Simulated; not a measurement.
# CsLuGeSe2: a short molecular-dynamics run

What does CsLuGeSe2 do over 40 steps of 1.5 fs under a Langevin thermostat and barostat at 100 K and 0 GPa? The cell is a defect cell of 5 atoms, taken as it stands, without a relaxation.

All numbers below are computed with an electronic-structure code (DFT PBE, plane waves, PAW, scalar-relativistic, no spin polarisation).

## Step 1: Starting point

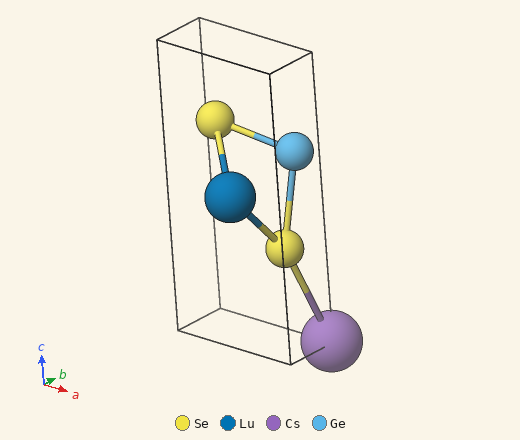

The starting structure, seen slightly off an axis (selenium yellow, lutetium blue, caesium purple, germanium blue). Each atom of the cell is drawn once.

As a file:

```xyz
5
Lattice="4.3821 0.0234 0.0399 -2.1707 3.7813 0.0034 0.0626 -2.4773 8.2293" Properties=species:S:1:pos:R:3 pbc="T T T"
Se    0.1570    0.0580    5.7733
Se    2.2545    1.2932    2.6109
Lu    2.3291   -1.1901    4.1432
Cs    2.2209    1.2504    8.1533
Ge    2.3068    1.0826    5.3492
```

## Step 2: Molecular dynamics

The input, input.yaml:

```yaml
crystal:
  lattice:
    - [4.382076, 0.023432, 0.039925]
    - [-2.170745, 3.781331, 0.003393]
    - [0.062576, -2.477288, 8.229302]
  atoms:
    - { symbol: Se, position: [0.259852, 0.472397, 0.700095] }
    - { symbol: Se, position: [0.778699, 0.54241, 0.313264] }
    - { symbol: Lu, position: [0.529376, 0.010156, 0.500894] }
    - { symbol: Cs, position: [0.973426, 0.970381, 0.985643] }
    - { symbol: Ge, position: [0.865854, 0.703848, 0.645525] }
kpoints:
  mp_grid: { grid: [4, 4, 2] }
magnetization:
  spin_polarized: false
scf:
  occupations: { method: cold, width: 0.15 }
hamiltonian:
  pseudopotentials: { kind: paw }
  xc: pbe
basis:
  ecutwfc: 420
md:
  timestep: 1.5
  n_steps: 40
  ensemble: npt_langevin
  temperature: 100.0
  initial_velocities: maxwell_boltzmann
  seed: 479036
  pressure: 0.0
```

The run is started by

```sh
$ dft run input.yaml --threads 2 --pin off --max-ram 2560MiB --backend cpu --events-out ev --progress --plain --runs-dir out
```

Standard output, cut to the lines that bear on the results:

```text
Warning: md: disabling space-group detection — thermal motion breaks the input geometry's symmetry, so no spatial operation reduces the k-mesh or symmetrises the density; time reversal is kept, so that k and −k are solved as one point where they differ and the mesh holds both, and exact [...]
Warning: RAYON_NUM_THREADS=2 ignored (pool sized by the plan → 2); use --threads N
[...]
Pseudopotentials: kind: paw
Pseudopotential: Se, paw, valence charge 16, recommended cutoff 420 eV (normal), Se.paw
Pseudopotential: Lu, paw, valence charge 25, recommended cutoff 420 eV (normal), Lu.paw
Pseudopotential: Cs, paw, valence charge 9, recommended cutoff 420 eV (normal), Cs.paw
Pseudopotential: Ge, paw, valence charge 14, recommended cutoff 420 eV (normal), Ge.paw
Functional definition: PBE
[...]
Crystal: 5 atoms, lattice volume = 137.021 Å³
Basis set: ecut = 420 eV (smoothed over ±3.0 %; plane waves to 437.0 eV, density to 1747.9 eV), 2857 PW (Γ), exchange–correlation on 60×60×120 points (8 copies of the dense FFT grid, shifted against one another)
Bands: 48, of which v1, the nominal top of the filled ones, is band 40 counted from 1 (39 counted from 0)
Symmetry: 1 space group operations
k-points: 20 of 32 (time reversal used)
[...]
SCF iter   1: F=—  HF=-35638.365581 eV  |F-HF|=—  |Δ(HF+E_count)|=         —  Δρ=4.43e-3  dr2=9.52e-2  ethr=1.77e-3  ⟨swp⟩=9.1  Hψ=4490  notcnv=0
[...]
md step     0: t =     0.00 fs  T =    80.0 K  F+E_penalty+E_count = -35638.33958261 eV  E_kin = 0.051704 eV  conserved = -35638.33027704 eV  P_inst = 10.4753 GPa  V = 137.0209 Å³  selection 1  (10 SCF iters)
[...]
md step     1: t =     1.50 fs  T =    77.4 K  F+E_penalty+E_count = -35638.35416684 eV  E_kin = 0.050004 eV  conserved = -35638.33031830 eV  P_inst = 10.3865 GPa  V = 137.1894 Å³  selection 1  (7 SCF iters)
[...]
md step     2: t =     3.00 fs  T =    76.7 K  F+E_penalty+E_count = -35638.39280451 eV  E_kin = 0.049568 eV  conserved = -35638.33047095 eV  P_inst = 10.1083 GPa  V = 137.7236 Å³  selection 1  (7 SCF iters)
[... from here on, the SCF cycles and remarks between the steps are left out ...]
```

## Step 3: The output, continued

Output, continued, cut to the lines that bear on the results:

```text
md step     3: t =     4.50 fs  T =    88.8 K  F+E_penalty+E_count = -35638.45500537 eV  E_kin = 0.057385 eV  conserved = -35638.33071085 eV  P_inst = 9.6457 GPa  V = 138.6368 Å³  selection 1  (7 SCF iters)
[...]
md step    12: t =    18.00 fs  T =   185.0 K  F+E_penalty+E_count = -35639.22565412 eV  E_kin = 0.119541 eV  conserved = -35638.33229425 eV  P_inst = 2.1811 GPa  V = 158.6450 Å³  selection 4  (8 SCF iters)
[...]
md step    21: t =    31.50 fs  T =   290.4 K  F+E_penalty+E_count = -35639.20098780 eV  E_kin = 0.187696 eV  conserved = -35638.33141511 eV  P_inst = -2.6586 GPa  V = 185.7378 Å³  selection 8  (7 SCF iters)
[...]
md step    30: t =    45.00 fs  T =   388.9 K  F+E_penalty+E_count = -35638.92916257 eV  E_kin = 0.251344 eV  conserved = -35638.33072842 eV  P_inst = -4.0506 GPa  V = 202.2787 Å³  selection 9  (8 SCF iters)
[...]
  atom   2  Se    -0.05351886     0.02568094     0.71477710
  atom   3  Lu    -0.02327036    -0.16485671     0.16840651
  atom   4  Cs     0.00477436     0.02249812     0.22274673
  atom   5  Ge     0.03355116    -0.19455002    -0.30067367
[...]
--- Stress (GPa, compression-positive) ---
       -2.683394      -0.059483       0.103051
       -0.059483      -3.017172       0.268258
        0.103051       0.268257      -4.575275
  P = ⅓ Tr σ = -3.4253 GPa (-34.253 kbar)
--- MD trajectory: 40 steps, t = 0.0 → 60.0 fs ---
  final state: T = 446.5 K   F+E_penalty+E_count = -35639.20707014 eV   E_kin = 0.288599 eV
  conserved energy: peak-to-peak 6.899e-4 eV (1.380e-4 eV/atom) at the most on one of 9 selections of grids, which stood over 9.0 fs
  cell: V = 195.1776 Å³ at the end; means of 41 rows, the approach among them: V = 176.1956 Å³, P_inst = 0.3149 GPa
  mean static stress (GPa): xx 1.0323  yy 0.8090  zz -1.2132  yz 0.8797  xz -0.0404  xy 0.0603
  the result is of one more SCF, on plane waves selected at the last cell: its energy does not rank with the rows'
```

Wall time 10 min (2 threads of Arm Neoverse N1, shared host); peak memory 0.7 GiB.

## Step 4: Frames and traces

The trajectory, every 3 steps (energies from step 0); msd is the mean square displacement from the start, the centre of mass held:

```csv
time (fs),T (K),potential energy change (meV/atom),conserved energy change (meV/atom),volume (Å³/atom),pressure (GPa),msd Ge (Å²),msd Cs (Å²),msd Se (Å²),msd Lu (Å²)
0.0,80,0.0,0.00,27.40,10.5,0.000,0.000,0.000,0.000
4.5,89,-23.1,-0.09,27.73,9.6,0.000,0.000,0.000,0.000
9.0,148,-78.3,-0.26,28.67,7.5,0.001,0.000,0.000,0.000
13.5,174,-136.0,-0.37,30.04,4.8,0.002,0.000,0.000,0.000
18.0,185,-177.2,-0.40,31.73,2.2,0.005,0.001,0.000,0.000
22.5,226,-194.4,-0.36,33.56,0.1,0.008,0.001,0.001,0.000
27.0,285,-190.6,-0.30,35.39,-1.5,0.013,0.002,0.001,0.000
31.5,290,-172.3,-0.23,37.15,-2.7,0.019,0.003,0.001,0.000
36.0,300,-149.2,-0.16,38.62,-3.4,0.025,0.005,0.001,0.000
40.5,374,-128.9,-0.12,39.76,-3.8,0.034,0.007,0.002,0.000
45.0,389,-117.9,-0.09,40.46,-4.1,0.044,0.009,0.002,0.001
49.5,437,-120.1,-0.09,40.63,-4.1,0.056,0.012,0.002,0.001
54.0,449,-136.9,-0.11,40.25,-3.9,0.069,0.015,0.003,0.001
58.5,439,-163.3,-0.15,39.41,-3.5,0.083,0.018,0.004,0.002
60.0,447,-173.5,-0.17,39.04,-3.3,0.088,0.019,0.004,0.002
```

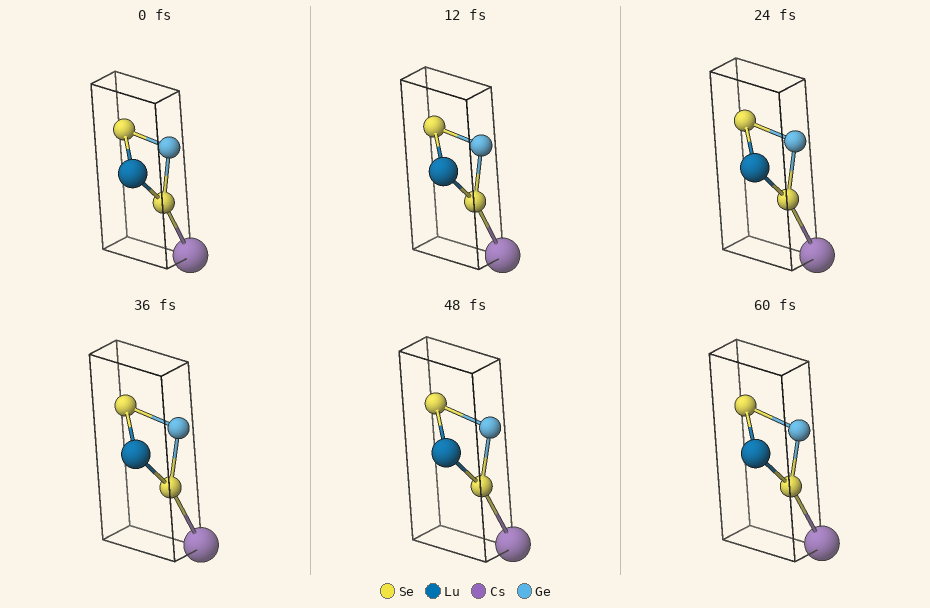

Six frames of the run, seen slightly off an axis. Each atom of the cell is drawn once. Atoms are followed across the cell's faces. Sticks are the contacts of the first frame, kept unless stretched by 40 %.

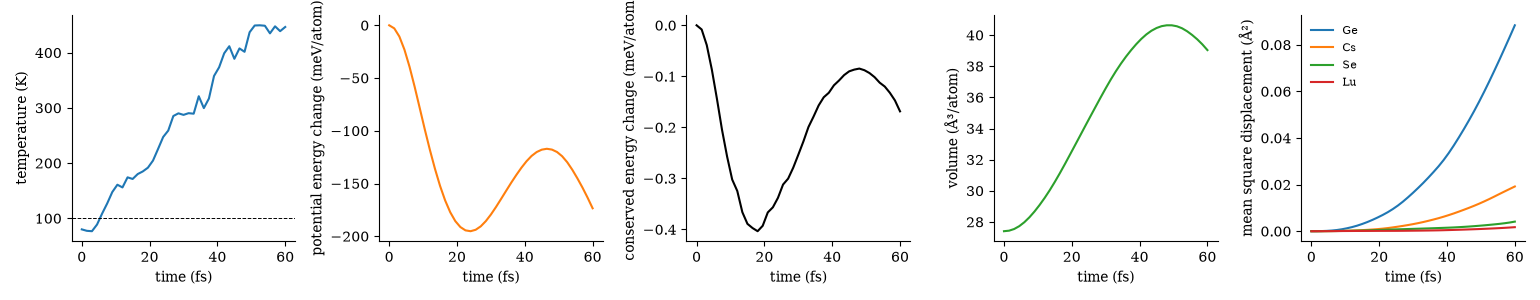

Time series of the run, each on its own scale. The dashed line is the set temperature.

## Step 5: Snapshots as a file

Positions (Å) and forces (eV/Å):

```xyz
5
Lattice="4.429 0.024 0.040 -2.194 3.822 0.003 0.063 -2.504 8.318" Properties=species:S:1:pos:R:3:forces:R:3 pbc="T T T" time_fs=7.5 T=127 dE=-0.2908
Se    0.152    0.051    5.830   -0.230    0.153   -0.208
Se    2.277    1.304    2.640    0.152    0.157    0.050
Lu    2.351   -1.199    4.194   -0.222   -1.484   -0.706
Cs    2.247    1.256    8.246    0.056    0.196    1.916
Ge    2.337    1.108    5.393    0.245    0.977   -1.052
5
Lattice="4.545 0.024 0.041 -2.251 3.922 0.004 0.065 -2.569 8.535" Properties=species:S:1:pos:R:3:forces:R:3 pbc="T T T" time_fs=15.0 T=171 dE=-0.7612
Se    0.150    0.043    5.982   -0.071    0.324   -0.397
Se    2.336    1.331    2.707    0.082    0.135    0.377
Lu    2.409   -1.231    4.307   -0.150   -1.060   -0.462
Cs    2.309    1.284    8.474    0.032    0.132    1.470
Ge    2.405    1.159    5.515    0.106    0.469   -0.988
5
Lattice="4.688 0.025 0.043 -2.322 4.046 0.004 0.067 -2.650 8.804" Properties=species:S:1:pos:R:3:forces:R:3 pbc="T T T" time_fs=22.5 T=226 dE=-0.9722
Se    0.149    0.035    6.169    0.015    0.397   -0.560
Se    2.408    1.369    2.793    0.022    0.098    0.672
Lu    2.483   -1.273    4.445   -0.085   -0.673   -0.222
Cs    2.386    1.323    8.759    0.015    0.082    1.037
Ge    2.489    1.215    5.664    0.034    0.096   -0.927
5
Lattice="4.825 0.026 0.044 -2.390 4.164 0.004 0.069 -2.728 9.061" Properties=species:S:1:pos:R:3:forces:R:3 pbc="T T T" time_fs=30.0 T=287 dE=-0.8971
Se    0.151    0.027    6.347    0.042    0.394   -0.670
Se    2.477    1.406    2.877   -0.022    0.063    0.876
Lu    2.554   -1.317    4.579   -0.041   -0.400   -0.045
Cs    2.458    1.361    9.037    0.006    0.051    0.701
Ge    2.575    1.266    5.798    0.015   -0.107   -0.862
5
Lattice="4.931 0.026 0.045 -2.442 4.255 0.004 0.070 -2.787 9.259" Properties=species:S:1:pos:R:3:forces:R:3 pbc="T T T" time_fs=37.5 T=317 dE=-0.7094
Se    0.149    0.024    6.481    0.045    0.368   -0.742
Se    2.533    1.432    2.944   -0.047    0.043    0.985
Lu    2.611   -1.357    4.683   -0.017   -0.241    0.076
Cs    2.516    1.392    9.258    0.002    0.033    0.481
Ge    2.638    1.307    5.889    0.017   -0.204   -0.801
5
Lattice="4.990 0.027 0.045 -2.472 4.306 0.004 0.071 -2.821 9.370" Properties=species:S:1:pos:R:3:forces:R:3 pbc="T T T" time_fs=45.0 T=389 dE=-0.5896
Se    0.144    0.026    6.552    0.042    0.342   -0.792
Se    2.565    1.445    2.990   -0.059    0.032    1.006
Lu    2.643   -1.382    4.745   -0.006   -0.165    0.154
Cs    2.553    1.410    9.395    0.001    0.024    0.342
Ge    2.674    1.337    5.919    0.022   -0.233   -0.710
5
Lattice="4.989 0.027 0.045 -2.471 4.305 0.004 0.071 -2.820 9.369" Properties=species:S:1:pos:R:3:forces:R:3 pbc="T T T" time_fs=52.5 T=450 dE=-0.6489
Se    0.138    0.032    6.540    0.039    0.319   -0.815
Se    2.568    1.441    3.003   -0.061    0.026    0.928
Lu    2.644   -1.390    4.753   -0.008   -0.146    0.183
Cs    2.559    1.408    9.420    0.002    0.020    0.265
Ge    2.676    1.352    5.877    0.027   -0.219   -0.560
5
Lattice="4.931 0.026 0.045 -2.442 4.255 0.004 0.070 -2.787 9.259" Properties=species:S:1:pos:R:3:forces:R:3 pbc="T T T" time_fs=60.0 T=447 dE=-0.8675
Se    0.131    0.039    6.452    0.038    0.311   -0.805
Se    2.542    1.421    2.988   -0.054    0.026    0.715
Lu    2.614   -1.382    4.706   -0.023   -0.165    0.168
Cs    2.534    1.391    9.336    0.005    0.022    0.223
Ge    2.648    1.345    5.768    0.034   -0.195   -0.301
```

## Step 6: Outcome

```
                              quantity                                      value
                                length                         40 steps of 1.5 fs
      temperature, first and last step                               80 and 447 K
              temperature, second half              mean 386 K, from 287 to 450 K
         potential energy, second half               -142 meV/atom from the start
largest change of the conserved energy                              0.40 meV/atom
           volume, first and last step                    27.40 and 39.04 Å³/atom
 mean square displacement, second half  Ge 0.047, Cs 0.010, Se 0.002, Lu 0.001 Å²
```

What this shows: Against a set 100 K the second half averages 386 K, going from 287 to 447 K over that half. The conserved energy strays from its start by at most 0.40 meV/atom, 1.1 % of the mean kinetic energy, so a step of 1.5 fs is short enough over this time. The farthest move is 0.30 Å, and the mean nearest distance 2.6 Å: no atom has changed site so far. The volume changes by +42.4 % from first to last step, and is still moving at the end, so it is no equilibrium value. A run of 60 fs with 5 atoms shows the motion but fixes no equilibrium value.
